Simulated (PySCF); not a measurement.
**CH₄N₂OSi: NMR shifts at several levels of theory**

Aim: compute the NMR shifts of CH₄N₂OSi (`N#C[Si@H](N)O`) at several levels, and see how far they spread and what each costs.

The runs use PySCF 2.14.0, with density-fitted response routines of our own; the level of theory stands in each step. All values are computed, except where a source is named. Atoms count from 0, in the outputs and in this text.

## 1. The molecule as given

9 atoms, charge 0, multiplicity 1; geometry from: GFN2-xTB. The atoms were then displaced at random by about 0.01 Å, so the start is not that level's minimum.

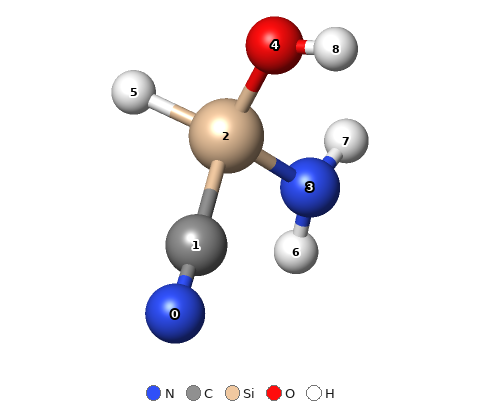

As it starts; nitrogen blue, carbon grey, silicon light orange, oxygen red, hydrogen white, atoms numbered.

## 2. Relaxing the molecule at PBE0-D3(BJ)/def2-SVP

What the job is given:

```
{"job": {"xc": "PBE0", "basis": "def2-SVP", "d3": "d3bj", "grid": 1, "shake": 0.01, "kind": "geom"}, "charge": 0, "multiplicity": 1}
N      2.840140    -0.588250    -0.036520
C      1.722700    -0.273230     0.139960
Si    -0.074770     0.194630     0.476930
N     -0.876080    -0.832370    -0.599280
O     -0.370700     1.741020     0.132040
H     -0.304890     0.157180     1.917770
H     -0.676220    -1.817600    -0.627650
H     -1.886860    -0.698870    -0.712600
H     -0.315510     2.100330    -0.724370
```

Run with:

```console
$ OMP_NUM_THREADS=1 python probes_run.py task.json out
```

This one command runs all jobs of the session in turn.

The program printed:

```text
step   0  E = -514.15805621  max force = 0.033055
step   1  E = -514.16157368  max force = 0.005544
step   2  E = -514.16212396  max force = 0.002609
step   3  E = -514.16268349  max force = 0.004643
step   4  E = -514.16289792  max force = 0.002997
step   5  E = -514.16318236  max force = 0.002216
step   6  E = -514.16331002  max force = 0.002778
step   7  E = -514.16343458  max force = 0.002400
step   8  E = -514.16351159  max force = 0.001418
step   9  E = -514.16356914  max force = 0.001398
step  10  E = -514.16360356  max force = 0.001569
step  11  E = -514.16362009  max force = 0.000942
step  12  E = -514.16362850  max force = 0.000404
optimisation converged
```

Wall time 64 s (1 thread of Arm Neoverse N1, shared host); peak memory 0.39 GiB.

Step by step:

```csv
step,energy from step 0 (eV),largest force component (eV/Å)
0,0.0000,1.6998
1,-0.0957,0.2851
2,-0.1107,0.1342
3,-0.1259,0.2388
4,-0.1317,0.1541
5,-0.1395,0.1140
6,-0.1430,0.1429
7,-0.1464,0.1234
8,-0.1484,0.0729
9,-0.1500,0.0719
10,-0.1510,0.0807
11,-0.1514,0.0484
12,-0.1516,0.0208
```

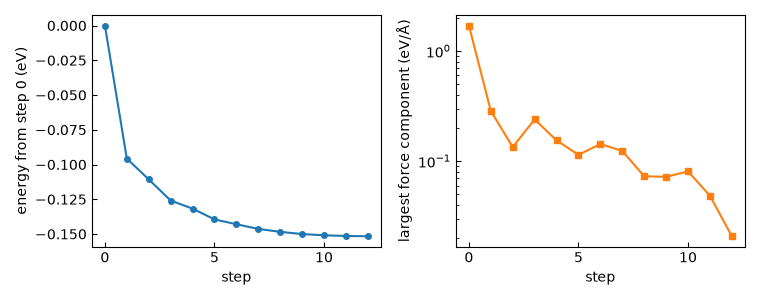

Energy and force, step by step.

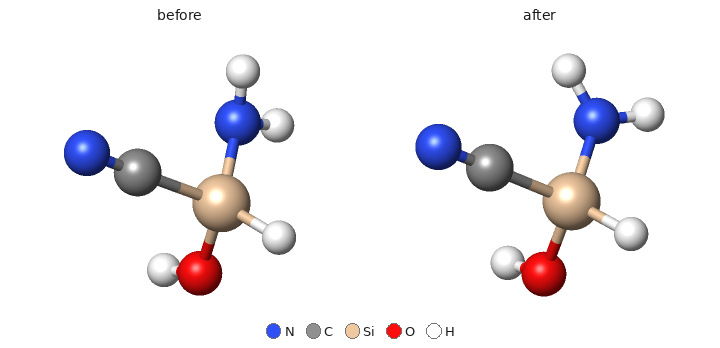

The geometry before (left) and after (right).

Distances of close pairs at the start and the end, largest changes first:

```csv
bond,before (Å),after (Å),change (Å)
Si2–O4,1.612,1.653,+0.041
O4–H8,0.930,0.963,+0.032
Si2–H5,1.460,1.479,+0.019
Si2–N3,1.690,1.708,+0.018
C1–Si2,1.888,1.870,-0.018
N0–C1,1.174,1.160,-0.015
N3–H7,1.026,1.012,-0.014
N3–H6,1.006,1.012,+0.007
```

The final coordinates are the input of the step that follows.

```csv
at the end point,value
point group (found at 0.08 Å tolerance),C1
"rotational constants (GHz, main isotopes)","6.121, 2.980, 2.226"
dipole moment (D),4.11
```

## 3. NMR shieldings: PBE0/pcSseg-2

What the job is given:

```
{"job": {"kind": "nmr", "xc": "PBE0", "basis": "pcSseg-2", "pop": false}, "charge": 0, "multiplicity": 1}
N      2.776566    -0.605358    -0.080491
C      1.683412    -0.292866     0.147950
Si    -0.079372     0.226691     0.493579
N     -0.987563    -0.843476    -0.478986
O     -0.266703     1.830104     0.138118
H     -0.330795     0.149055     1.948878
H     -0.544473    -1.544369    -1.059787
H     -1.977940    -1.008771    -0.350405
H     -0.215310     2.071827    -0.792436
```

With the program's defaults for keys left out, this is: GIAO PBE0/pcSseg-2 NMR shielding, non-relativistic, gas phase.

The program printed:

```text
coarse grid: 8400 points
cycle   1  E = -514.4085892177  dE =  4.810e-01  |g| = 8.367e-01  |ddm| = 2.268e+00
cycle   2  E = -514.1615588864  dE =  2.470e-01  |g| = 1.397e+00  |ddm| = 1.285e+00
cycle   3  E = -514.5275880663  dE = -3.660e-01  |g| = 2.382e-01  |ddm| = 9.173e-01
cycle   4  E = -514.5375851439  dE = -9.997e-03  |g| = 1.012e-01  |ddm| = 1.418e-01
cycle   5  E = -514.5396430302  dE = -2.058e-03  |g| = 2.687e-02  |ddm| = 5.895e-02
cycle   6  E = -514.5397773879  dE = -1.344e-04  |g| = 7.277e-03  |ddm| = 1.758e-02
cycle   7  E = -514.5397879092  dE = -1.052e-05  |g| = 1.636e-03  |ddm| = 5.252e-03
cycle   8  E = -514.5397884821  dE = -5.729e-07  |g| = 2.652e-04  |ddm| = 1.280e-03
final grid: 77816 points
cycle   9  E = -514.5439736240  dE = -4.987e-05  |g| = 6.820e-03  |ddm| = 2.432e-02
cycle  10  E = -514.5439626536  dE =  1.097e-05  |g| = 1.016e-02  |ddm| = 9.560e-03
cycle  11  E = -514.5439825609  dE = -1.991e-05  |g| = 1.230e-03  |ddm| = 5.644e-03
cycle  12  E = -514.5439827860  dE = -2.251e-07  |g| = 6.820e-04  |ddm| = 8.596e-04
cycle  13  E = -514.5439828763  dE = -9.030e-08  |g| = 2.172e-04  |ddm| = 3.959e-04
cycle  14  E = -514.5439828858  dE = -9.532e-09  |g| = 4.583e-05  |ddm| = 1.320e-04
cycle  15  E = -514.5439828862  dE = -3.384e-10  |g| = 1.362e-05  |ddm| = 2.872e-05
converged SCF energy = -514.5439828862

GIAO shielding tensors (ppm)
atom      isotropic    diamagn.    paramagn.     s11        s22        s33       span
  0 N      -92.711     332.222    -424.933   -297.720   -280.461    300.047    597.767
  1 C       52.709     265.681    -212.972    -67.341    -62.715    288.184    355.525
  2 Si     397.292     875.202    -477.910    334.410    419.120    438.344    103.934
  3 N      224.953     320.007     -95.054    192.138    223.813    258.906     66.768
  4 O      255.979     385.102    -129.123    211.423    267.361    289.154     77.732
  5 H       26.445      28.096      -1.651     23.360     24.453     31.521      8.161
  6 H       29.446      31.725      -2.279     23.384     26.016     38.939     15.555
  7 H       29.869      30.645      -0.777     23.826     25.324     40.456     16.631
  8 H       29.529      31.210      -1.681     22.980     24.705     40.902     17.922
```

It took 41 s on 1 thread of Arm Neoverse N1, shared host; peak memory 1 GiB.

The references, computed at this level on geometries of the same kind, shield at (ppm): 1H TMS 31.25, 13C TMS 184.1, 29Si TMS 341.3, 15N NH3 261.7, 17O H2O 328.2. Their shielding less the atom's gives the shift. The references are single molecules in the gas phase, so shifts against H2O, NH3, PH3, H3PO4 or CFCl3 are not on the usual liquid scales and can be off by tens of ppm. Atoms listed in one row are averaged.

```csv
atoms,environment,σ (ppm),δ (ppm)
C1,nitrile carbon,52.7,131.4
H5,"hydrogen on a silicon bonded to C, N, O",26.44,4.80
H8,hydrogen on an oxygen bonded to Si,29.53,1.72
"H6, H7",hydrogen on a nitrogen bonded to Si,29.66,1.59
N0,nitrile nitrogen,-92.7,354.4
N3,"nitrogen bonded to Si, 2 H",225.0,36.7
Si2,"silicon bonded to C, N, O, H",397.3,-56.0
O4,"oxygen bonded to Si, H",256.0,72.2
```

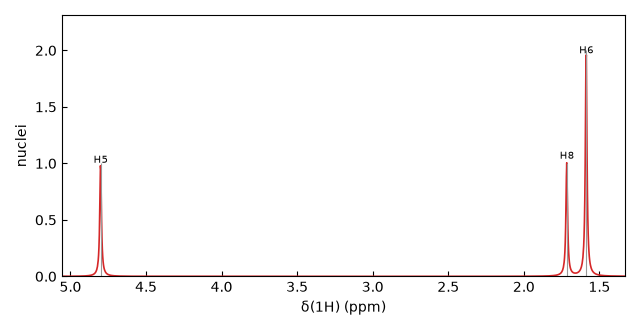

1H lines at the computed shifts, without couplings. Lines are broadened to a width of 0.01 ppm (Lorentzian).

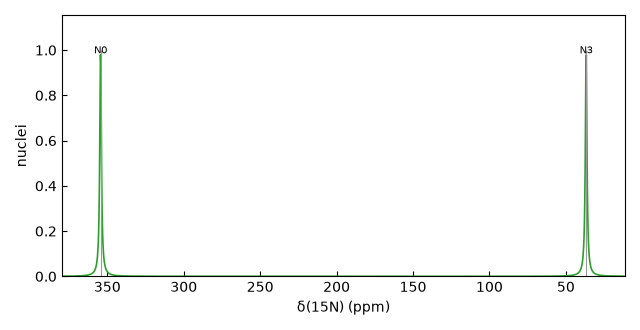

15N lines at the computed shifts, without couplings. Lines are broadened to a width of 1 ppm (Lorentzian).

## 4. NMR shieldings: mPW1PW91/pcSseg-2

The job, as its differences from that of step 3:

```diff
@@ -1,2 +1,2 @@
-{"job": {"kind": "nmr", "xc": "PBE0", "basis": "pcSseg-2", "pop": false}, "charge": 0, "multiplicity": 1}
+{"job": {"kind": "nmr", "xc": "mPW1PW91", "basis": "pcSseg-2", "pop": false}, "charge": 0, "multiplicity": 1}
 N      2.776566    -0.605358    -0.080491
```

With the program's defaults for keys left out, this is: GIAO mPW1PW91/pcSseg-2 NMR shielding, non-relativistic, gas phase.

The program printed:

```text
coarse grid: 8400 points
cycle   1  E = -514.7284341011  dE =  4.850e-01  |g| = 8.565e-01  |ddm| = 2.264e+00
cycle   2  E = -514.4690096416  dE =  2.594e-01  |g| = 1.429e+00  |ddm| = 1.319e+00
cycle   3  E = -514.8525817739  dE = -3.836e-01  |g| = 2.452e-01  |ddm| = 9.536e-01
cycle   4  E = -514.8633024511  dE = -1.072e-02  |g| = 1.024e-01  |ddm| = 1.456e-01
cycle   5  E = -514.8654025889  dE = -2.100e-03  |g| = 2.770e-02  |ddm| = 6.094e-02
cycle   6  E = -514.8655455559  dE = -1.430e-04  |g| = 7.349e-03  |ddm| = 1.812e-02
cycle   7  E = -514.8655563361  dE = -1.078e-05  |g| = 1.663e-03  |ddm| = 5.433e-03
cycle   8  E = -514.8655569255  dE = -5.895e-07  |g| = 2.705e-04  |ddm| = 1.311e-03
final grid: 77816 points
cycle   9  E = -514.8697292065  dE = -4.441e-05  |g| = 4.613e-03  |ddm| = 2.393e-02
cycle  10  E = -514.8697249135  dE =  4.293e-06  |g| = 6.576e-03  |ddm| = 6.519e-03
cycle  11  E = -514.8697334359  dE = -8.522e-06  |g| = 7.967e-04  |ddm| = 3.681e-03
cycle  12  E = -514.8697335101  dE = -7.427e-08  |g| = 5.320e-04  |ddm| = 6.174e-04
cycle  13  E = -514.8697335628  dE = -5.267e-08  |g| = 2.008e-04  |ddm| = 3.098e-04
cycle  14  E = -514.8697335711  dE = -8.268e-09  |g| = 3.809e-05  |ddm| = 1.203e-04
cycle  15  E = -514.8697335713  dE = -2.370e-10  |g| = 1.148e-05  |ddm| = 2.465e-05
converged SCF energy = -514.8697335713

GIAO shielding tensors (ppm)
atom      isotropic    diamagn.    paramagn.     s11        s22        s33       span
  0 N      -93.781     332.188    -425.969   -299.446   -282.256    300.357    599.803
  1 C       52.253     265.562    -213.309    -68.040    -63.430    288.230    356.270
  2 Si     396.782     875.344    -478.562    334.033    418.707    437.607    103.574
  3 N      224.650     320.022     -95.372    192.386    223.326    258.238     65.852
  4 O      256.276     385.059    -128.783    212.150    267.639    289.038     76.888
  5 H       26.529      28.147      -1.618     23.453     24.539     31.595      8.142
  6 H       29.511      31.741      -2.231     23.440     26.121     38.971     15.530
  7 H       29.933      30.675      -0.742     23.887     25.428     40.483     16.596
  8 H       29.576      31.219      -1.643     23.018     24.767     40.942     17.924
```

Wall time 40 s (1 thread of Arm Neoverse N1, shared host); peak memory 1 GiB.

This run: δ C1 131.3, N0 354.3, N3 35.8, Si2 -56.8, H5 4.76, H8 1.72 ppm.

## 5. Nuclear shieldings: WP04/pcSseg-2

The job, as its differences from that of step 4:

```diff
@@ -1,2 +1,2 @@
-{"job": {"kind": "nmr", "xc": "mPW1PW91", "basis": "pcSseg-2", "pop": false}, "charge": 0, "multiplicity": 1}
+{"job": {"kind": "nmr", "xc": "WP04", "basis": "pcSseg-2", "pop": false}, "charge": 0, "multiplicity": 1}
 N      2.776566    -0.605358    -0.080491
```

Level: GIAO WP04/pcSseg-2 NMR shielding, non-relativistic, gas phase.

The program printed:

```text
coarse grid: 8400 points
cycle   1  E = -522.6067497283  dE =  5.754e-01  |g| = 1.290e+00  |ddm| = 2.263e+00
cycle   2  E = -521.7513260779  dE =  8.554e-01  |g| = 2.366e+00  |ddm| = 2.112e+00
cycle   3  E = -522.8504620966  dE = -1.099e+00  |g| = 5.031e-01  |ddm| = 1.704e+00
cycle   4  E = -522.8948341660  dE = -4.437e-02  |g| = 2.408e-01  |ddm| = 3.041e-01
cycle   5  E = -522.9060081939  dE = -1.117e-02  |g| = 7.698e-02  |ddm| = 1.433e-01
cycle   6  E = -522.9071371533  dE = -1.129e-03  |g| = 1.967e-02  |ddm| = 4.656e-02
cycle   7  E = -522.9072150483  dE = -7.790e-05  |g| = 4.513e-03  |ddm| = 1.467e-02
cycle   8  E = -522.9072192216  dE = -4.173e-06  |g| = 7.588e-04  |ddm| = 3.232e-03
final grid: 77816 points
cycle   9  E = -522.9163237283  dE = -7.526e-05  |g| = 6.030e-03  |ddm| = 3.081e-02
cycle  10  E = -522.9163151557  dE =  8.573e-06  |g| = 8.782e-03  |ddm| = 8.246e-03
cycle  11  E = -522.9163306335  dE = -1.548e-05  |g| = 1.248e-03  |ddm| = 4.863e-03
cycle  12  E = -522.9163308313  dE = -1.978e-07  |g| = 7.499e-04  |ddm| = 1.035e-03
cycle  13  E = -522.9163309147  dE = -8.337e-08  |g| = 3.844e-04  |ddm| = 4.460e-04
cycle  14  E = -522.9163309461  dE = -3.137e-08  |g| = 8.576e-05  |ddm| = 1.960e-04
cycle  15  E = -522.9163309473  dE = -1.189e-09  |g| = 2.196e-05  |ddm| = 4.838e-05
cycle  16  E = -522.9163309473  dE = -8.845e-11  |g| = 3.320e-06  |ddm| = 1.540e-05
converged SCF energy = -522.9163309473

GIAO shielding tensors (ppm)
atom      isotropic    diamagn.    paramagn.     s11        s22        s33       span
  0 N      -95.175     329.203    -424.377   -303.653   -287.657    305.786    609.438
  1 C       45.110     265.039    -219.929    -78.425    -73.936    287.690    366.116
  2 Si     397.934     877.275    -479.341    338.379    420.337    435.085     96.706
  3 N      217.896     320.859    -102.963    190.098    213.876    249.715     59.616
  4 O      257.256     386.930    -129.674    216.034    265.482    290.251     74.217
  5 H       27.441      28.853      -1.412     24.409     25.464     32.451      8.042
  6 H       29.899      31.943      -2.044     23.859     26.896     38.943     15.083
  7 H       30.309      30.866      -0.558     24.312     26.217     40.397     16.084
  8 H       29.825      31.383      -1.558     23.297     25.148     41.031     17.733
```

It took 41 s on 1 thread of Arm Neoverse N1, shared host; peak memory 1 GiB.

Key values: δ C1 127.0, N0 339.9, N3 26.8, Si2 -69.9, H5 4.17, H8 1.79 ppm.

## 6. NMR shieldings: B97-2/pcSseg-2

The job, as its differences from that of step 5:

```diff
@@ -1,2 +1,2 @@
-{"job": {"kind": "nmr", "xc": "WP04", "basis": "pcSseg-2", "pop": false}, "charge": 0, "multiplicity": 1}
+{"job": {"kind": "nmr", "xc": "B97-2", "basis": "pcSseg-2", "pop": false}, "charge": 0, "multiplicity": 1}
 N      2.776566    -0.605358    -0.080491
```

Level: GIAO B97-2/pcSseg-2 NMR shielding, non-relativistic, gas phase.

The program printed:

```text
coarse grid: 8400 points
cycle   1  E = -514.7016475603  dE =  4.835e-01  |g| = 8.715e-01  |ddm| = 2.272e+00
cycle   2  E = -514.4035903227  dE =  2.981e-01  |g| = 1.494e+00  |ddm| = 1.396e+00
cycle   3  E = -514.8295859906  dE = -4.260e-01  |g| = 2.650e-01  |ddm| = 1.026e+00
cycle   4  E = -514.8423630616  dE = -1.278e-02  |g| = 1.098e-01  |ddm| = 1.591e-01
cycle   5  E = -514.8448040641  dE = -2.441e-03  |g| = 3.139e-02  |ddm| = 6.735e-02
cycle   6  E = -514.8449925971  dE = -1.885e-04  |g| = 7.957e-03  |ddm| = 2.030e-02
cycle   7  E = -514.8450055930  dE = -1.300e-05  |g| = 1.912e-03  |ddm| = 6.186e-03
cycle   8  E = -514.8450063783  dE = -7.853e-07  |g| = 3.033e-04  |ddm| = 1.485e-03
final grid: 77816 points
cycle   9  E = -514.8485557654  dE = -6.385e-05  |g| = 3.547e-03  |ddm| = 3.507e-02
cycle  10  E = -514.8485548500  dE =  9.154e-07  |g| = 3.235e-03  |ddm| = 2.714e-03
cycle  11  E = -514.8485556879  dE = -8.380e-07  |g| = 2.245e-03  |ddm| = 2.378e-03
cycle  12  E = -514.8485567039  dE = -1.016e-06  |g| = 5.158e-04  |ddm| = 1.097e-03
cycle  13  E = -514.8485567565  dE = -5.267e-08  |g| = 1.097e-04  |ddm| = 3.034e-04
cycle  14  E = -514.8485567587  dE = -2.132e-09  |g| = 1.796e-05  |ddm| = 6.294e-05
cycle  15  E = -514.8485567587  dE = -5.593e-11  |g| = 5.692e-06  |ddm| = 1.173e-05
converged SCF energy = -514.8485567587

GIAO shielding tensors (ppm)
atom      isotropic    diamagn.    paramagn.     s11        s22        s33       span
  0 N      -85.171     332.612    -417.783   -287.061   -269.980    301.527    588.589
  1 C       55.164     265.972    -210.808    -63.382    -58.783    287.658    351.040
  2 Si     405.791     875.442    -469.651    344.524    427.146    445.701    101.177
  3 N      225.481     320.117     -94.636    194.291    223.537    258.616     64.325
  4 O      258.183     385.243    -127.060    215.030    269.554    289.965     74.935
  5 H       26.663      28.293      -1.630     23.589     24.677     31.721      8.132
  6 H       29.601      31.837      -2.236     23.541     26.239     39.022     15.481
  7 H       30.026      30.761      -0.736     23.989     25.547     40.541     16.553
  8 H       29.684      31.341      -1.658     23.137     24.885     41.029     17.891
```

It took 40 s on 1 thread of Arm Neoverse N1, shared host; peak memory 1 GiB.

This run: δ C1 128.3, N0 344.8, N3 34.1, Si2 -58.2, H5 4.70, H8 1.68 ppm.

## 7. NMR shieldings: BHandHLYP/pcSseg-2

The job, as its differences from that of step 6:

```diff
@@ -1,2 +1,2 @@
-{"job": {"kind": "nmr", "xc": "B97-2", "basis": "pcSseg-2", "pop": false}, "charge": 0, "multiplicity": 1}
+{"job": {"kind": "nmr", "xc": "BHandHLYP", "basis": "pcSseg-2", "pop": false}, "charge": 0, "multiplicity": 1}
 N      2.776566    -0.605358    -0.080491
```

With the program's defaults for keys left out, this is: GIAO BHandHLYP/pcSseg-2 NMR shielding, non-relativistic, gas phase.

The program printed:

```text
coarse grid: 8400 points
cycle   1  E = -514.6751927348  dE =  4.714e-01  |g| = 7.786e-01  |ddm| = 2.238e+00
cycle   2  E = -514.5958250011  dE =  7.937e-02  |g| = 1.026e+00  |ddm| = 9.232e-01
cycle   3  E = -514.7908672610  dE = -1.950e-01  |g| = 1.456e-01  |ddm| = 5.705e-01
cycle   4  E = -514.7942811349  dE = -3.414e-03  |g| = 7.480e-02  |ddm| = 9.187e-02
cycle   5  E = -514.7954047506  dE = -1.124e-03  |g| = 1.244e-02  |ddm| = 4.116e-02
cycle   6  E = -514.7954323088  dE = -2.756e-05  |g| = 4.271e-03  |ddm| = 8.716e-03
cycle   7  E = -514.7954358836  dE = -3.575e-06  |g| = 9.209e-04  |ddm| = 2.651e-03
final grid: 77816 points
cycle   8  E = -514.8008983428  dE = -1.792e-05  |g| = 2.827e-03  |ddm| = 1.214e-02
cycle   9  E = -514.8008983236  dE =  1.929e-08  |g| = 2.855e-03  |ddm| = 3.198e-03
cycle  10  E = -514.8008999289  dE = -1.605e-06  |g| = 2.384e-04  |ddm| = 1.437e-03
cycle  11  E = -514.8008999389  dE = -1.000e-08  |g| = 1.500e-04  |ddm| = 2.326e-04
cycle  12  E = -514.8008999423  dE = -3.358e-09  |g| = 7.063e-05  |ddm| = 1.044e-04
cycle  13  E = -514.8008999433  dE = -1.056e-09  |g| = 1.833e-05  |ddm| = 3.981e-05
cycle  14  E = -514.8008999434  dE = -6.719e-11  |g| = 7.895e-06  |ddm| = 1.413e-05
converged SCF energy = -514.8008999434

GIAO shielding tensors (ppm)
atom      isotropic    diamagn.    paramagn.     s11        s22        s33       span
  0 N      -98.357     330.572    -428.929   -306.724   -290.545    302.198    608.922
  1 C       50.783     266.355    -215.572    -71.101    -66.732    290.183    361.284
  2 Si     405.511     873.655    -468.144    344.891    428.906    442.736     97.845
  3 N      228.018     319.534     -91.517    198.040    225.497    260.517     62.477
  4 O      262.461     385.400    -122.939    220.132    272.141    295.110     74.978
  5 H       26.898      28.129      -1.231     23.809     24.824     32.060      8.251
  6 H       29.634      31.843      -2.209     23.383     26.223     39.296     15.913
  7 H       30.043      30.815      -0.772     23.810     25.440     40.880     17.070
  8 H       29.584      31.253      -1.669     22.791     24.611     41.349     18.558
```

Run time: 40 s. Hardware: 1 thread of Arm Neoverse N1, shared host; peak memory 1 GiB.

In short: δ C1 133.5, N0 358.1, N3 31.8, Si2 -59.8, H5 4.55, H8 1.87 ppm.

## 8. Nuclear shieldings: CAM-B3LYP/pcSseg-2

The job, as its differences from that of step 7:

```diff
@@ -1,2 +1,2 @@
-{"job": {"kind": "nmr", "xc": "BHandHLYP", "basis": "pcSseg-2", "pop": false}, "charge": 0, "multiplicity": 1}
+{"job": {"kind": "nmr", "xc": "CAM-B3LYP", "basis": "pcSseg-2", "pop": false}, "charge": 0, "multiplicity": 1}
 N      2.776566    -0.605358    -0.080491
```

With the program's defaults for keys left out, this is: GIAO CAM-B3LYP/pcSseg-2 NMR shielding, non-relativistic, gas phase.

The program printed:

```text
coarse grid: 8400 points
cycle   1  E = -514.6962178808  dE =  4.676e-01  |g| = 8.615e-01  |ddm| = 2.241e+00
cycle   2  E = -514.5563987241  dE =  1.398e-01  |g| = 1.240e+00  |ddm| = 1.079e+00
cycle   3  E = -514.8338127975  dE = -2.774e-01  |g| = 1.567e-01  |ddm| = 6.744e-01
cycle   4  E = -514.8375819617  dE = -3.769e-03  |g| = 7.945e-02  |ddm| = 9.553e-02
cycle   5  E = -514.8388089723  dE = -1.227e-03  |g| = 1.663e-02  |ddm| = 4.367e-02
cycle   6  E = -514.8388562108  dE = -4.724e-05  |g| = 5.451e-03  |ddm| = 1.133e-02
cycle   7  E = -514.8388618324  dE = -5.622e-06  |g| = 1.223e-03  |ddm| = 3.351e-03
final grid: 77816 points
cycle   8  E = -514.8469201794  dE = -3.120e-05  |g| = 3.991e-03  |ddm| = 1.591e-02
cycle   9  E = -514.8469193043  dE =  8.752e-07  |g| = 4.481e-03  |ddm| = 4.367e-03
cycle  10  E = -514.8469231277  dE = -3.823e-06  |g| = 4.095e-04  |ddm| = 2.140e-03
cycle  11  E = -514.8469231392  dE = -1.148e-08  |g| = 3.223e-04  |ddm| = 3.597e-04
cycle  12  E = -514.8469231591  dE = -1.987e-08  |g| = 1.049e-04  |ddm| = 1.792e-04
cycle  13  E = -514.8469231611  dE = -2.068e-09  |g| = 2.058e-05  |ddm| = 6.126e-05
cycle  14  E = -514.8469231612  dE = -7.435e-11  |g| = 1.037e-05  |ddm| = 1.738e-05
converged SCF energy = -514.8469231612

GIAO shielding tensors (ppm)
atom      isotropic    diamagn.    paramagn.     s11        s22        s33       span
  0 N      -93.137     330.774    -423.910   -298.717   -282.763    302.070    600.787
  1 C       49.505     265.022    -215.517    -72.536    -68.030    289.081    361.616
  2 Si     387.513     874.368    -486.856    323.565    410.149    428.824    105.260
  3 N      224.751     318.926     -94.174    192.441    222.378    259.436     66.995
  4 O      256.829     384.776    -127.947    212.775    267.021    290.691     77.916
  5 H       26.615      28.093      -1.477     23.551     24.611     31.684      8.133
  6 H       29.544      31.852      -2.308     23.506     26.162     38.965     15.459
  7 H       29.950      30.817      -0.866     23.914     25.411     40.527     16.613
  8 H       29.542      31.333      -1.791     23.003     24.719     40.904     17.901
```

Run time: 55 s. Hardware: 1 thread of Arm Neoverse N1, shared host; peak memory 1.1 GiB.

In short: δ C1 133.0, N0 355.0, N3 37.1, Si2 -58.6, H5 4.72, H8 1.79 ppm.

[end of part 1 of 2]
